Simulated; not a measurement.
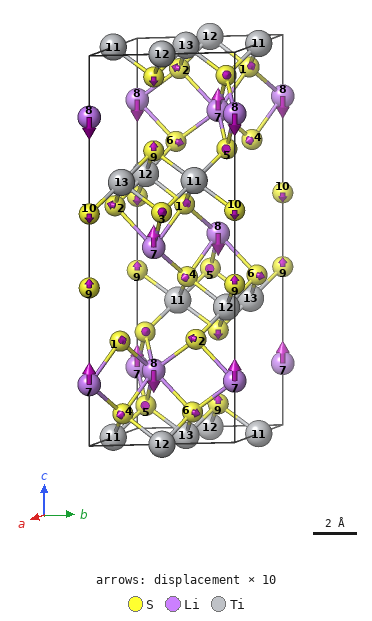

This is a relaxation of solid Li2Ti3S8 (a generated structure, set up in R-3m). The starting structure is drawn; purple arrows show the displacements, 10 times their true length.

A ball-and-stick model of the conventional cell (3 times the calculation's cell), seen slightly off an axis. Lengths and directions refer to the drawn axes.

The start is a swapped structure.

All numbers below come from DFT, PAW plane waves, LDA.

Input file:
```yaml
crystal:
  lattice:
    - [3.46265134, 5.99748764, 0.0]
    - [-3.46265134, 5.99748764, 0.0]
    - [0.0, -3.9983251, 6.12450253]
  atoms:
    - { symbol: S, position: [0.10064, 0.57897, 0.78025] }
    - { symbol: S, position: [0.10064, 0.10064, 0.78025] }
    - { symbol: S, position: [0.57897, 0.10064, 0.78025] }
    - { symbol: S, position: [0.89936, 0.42103, 0.21975] }
    - { symbol: S, position: [0.42103, 0.89936, 0.21975] }
    - { symbol: S, position: [0.89936, 0.89936, 0.21975] }
    - { symbol: Li, position: [0.15772, 0.15772, 0.47316] }
    - { symbol: Li, position: [0.84228, 0.84228, 0.52684] }
    - { symbol: S, position: [0.40525, 0.40525, 0.21575] }
    - { symbol: S, position: [0.59475, 0.59475, 0.78425] }
    - { symbol: Ti, position: [0.5, 0.5, 0.0], spin: 1.0 }
    - { symbol: Ti, position: [0.0, 0.5, 0.0], spin: 1.0 }
    - { symbol: Ti, position: [0.5, 0.0, 0.0], spin: 1.0 }
kpoints:
  mp_grid: { grid: [4, 4, 4], shift: [0, 0, 0] }
magnetization:
  spin_polarized: true
scf:
  occupations: { method: fermi_dirac }
  lower_state_search: "off"
hamiltonian:
  pseudopotentials: { kind: paw }
  xc: lda
basis:
  ecutwfc: 420
  fft_grid_basis: typed
relax:
  max_steps: 80
output:
  forces: true
  stress: true
  eigenvalues: true
  bader: true
  populations: true
  elf: true
  write_potential: true
  volumetric_format: npy
  dos:
    e_range: [-12, 8]
    de: 0.05
    projected: { site_lists: { Li: [Li], S: [S], Ti: [Ti] } }
  write_density: true
checkpoint:
  read: saved_state
```

Launched with:
```bash
dft run input.yaml --threads 2 --pin off --max-ram 4096MiB --backend cpu --events-out ev --progress --plain --runs-dir out
```

Q: Describe the change and its energy.

A: The largest moves, 0.11 Å, are those of Li7 and Li8. Li8 goes along −c. Largest moves by element: Li 0.11 Å, S 0.05 Å. Ti stays in place. The lattice vectors keep their values. Among the contacts that change: S1–Li8 2.600 → 2.639 Å, S1–Li7 2.682 → 2.645 Å, S10–Ti11 2.396 → 2.422 Å, S1–Ti11 2.375 → 2.386 Å. Among the angles between lasting bonds that change: S1–Li8–S2 88.0° → 84.3°, S4–Li8–S5 76.3° → 79.5°, Li8–S5–Ti11 97.1° → 94.7°. The space group stays R-3m (No. 166). Over 4 geometry steps the energy falls by 4.0 meV per atom. Largest force component: 0.49 eV/Å at the start, 0.0024 eV/Å at the end. The program noted that the starting moments weren't kept.

Run time: the run behind this (13 atoms in its input) took 1.7 min on 2 threads of Intel Xeon Platinum 8488C (Sapphire Rapids), with a peak memory of 0.81 GiB. The host was shared with other jobs. The program was a development build.
